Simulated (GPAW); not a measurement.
# Mo2N(OH)2 MXene monolayer: dipole along the normal against field, fitted and tested on a withheld row

System: Mo2N(OH)2 MXene monolayer, 2 H, 2 O, 2 Mo and 1 N in the cell. Cell as run: a = 2.793, b = 2.793, c = 21.753 Å, angles 90.0, 90.0, 120.0°, 7 atoms. From the study “Mo2N(OH)2 MXene monolayer in an electric field”.

Method: GPAW, PAW setups; layer in a repeated cell with vacuum, relaxation of atoms and in-plane cell; induced dipole against applied field (GPAW 26.7.0). Settings shared by all rows: cutoff 500 eV. The cell holds an odd number of electrons, so without spin polarisation it must come out metallic and without a moment, whatever its true state. The layer's cell and atoms come from the relaxation; spin-orbit coupling and temperature are left out.

The table, with one value held back:

```csv
field (V/Å),dipole along the normal (e·Å)
-0.2,-0.1027
-0.1,-0.0513
-0.05,-0.0257
0,0.0008
0.05,0.0257
0.1,0.0513
0.2,?
0.3,0.1543
```

Q: What dipole along the normal should the row at field = 0.2 V/Å hold? Fit a suitable law to the other rows.

**Law.** In a weak field the induced dipole is proportional to the field, so the points should lie on a straight line whose intercept is the permanent dipole. In symbols, p = c0 + c1 F, with dipole along the normal in e·Å.

**Fit.** Least squares on 7 rows: the means are 0.0142857 for F and 0.00748571 for the value; the sums about the means are Sxx = 0.153571 and Sxy = 0.0789114. So c1 = Sxy/Sxx = 0.513842 and c0 = 0.00748571 − c1 × 0.0142857 = 1.4512e-4.

| field (V/Å) | computed | fit | computed − fit |
| --- | --- | --- | --- |
| -0.2 | -0.1027 | -0.10262 | -0.00008 |
| -0.1 | -0.0513 | -0.05124 | -0.00006 |
| -0.05 | -0.0257 | -0.02555 | -0.00015 |
| 0 | 0.0008 | 0.00015 | 0.00065 |
| 0.05 | 0.0257 | 0.02584 | -0.00014 |
| 0.1 | 0.0513 | 0.05153 | -0.00023 |
| 0.3 | 0.1543 | 0.15430 | 0.00000 |

The slope, 0.514 e Å²/V, is the response of the cell; times 14.40 eV Å it is a polarisability volume α of 7.4 Å³. Over the cell's area of 6.756 Å², 4πα/A = 13.8 Å, which in a slab model is d (1 − 1/ε).

**Prediction.** At field = 0.2 V/Å the law predicts 0.10291 e·Å. The computed value is 0.1027 e·Å, 0.00021 below the prediction (0.2 % of it). The row lies between fitted rows, so this is an interpolation. The miss is smaller than the rms residual of the fit, 0.00028.

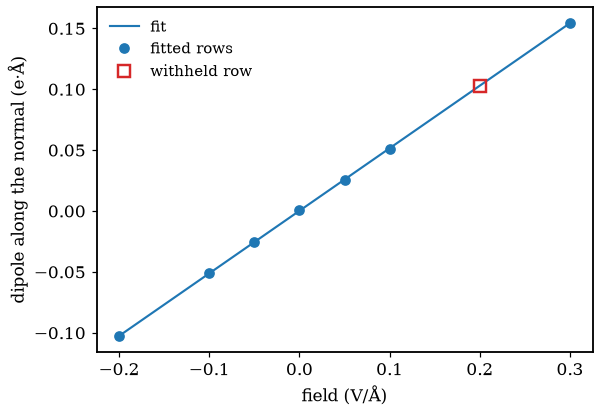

The rows, the fitted law and the withheld row.

Wall times in the study that this comes from, which may hold more runs than are used here (GPAW, whole script, PBE, Mo2H2NO2, 7 atoms, k-mesh 12×12, cutoff 500 eV): 8 runs, 50 s to 4.4 min each, on 1 thread of Arm Neoverse V2, shared host.

[Logs are printed without paths, hosts, clocks, repeated set-up lines and the standing remarks that a program may print on its own settings, such as how far it seeks lower states.]

[Hosts, paths, dates, database ids (printed as entryN), source tags and the programs' standing remarks are cut or masked in the printed files.]
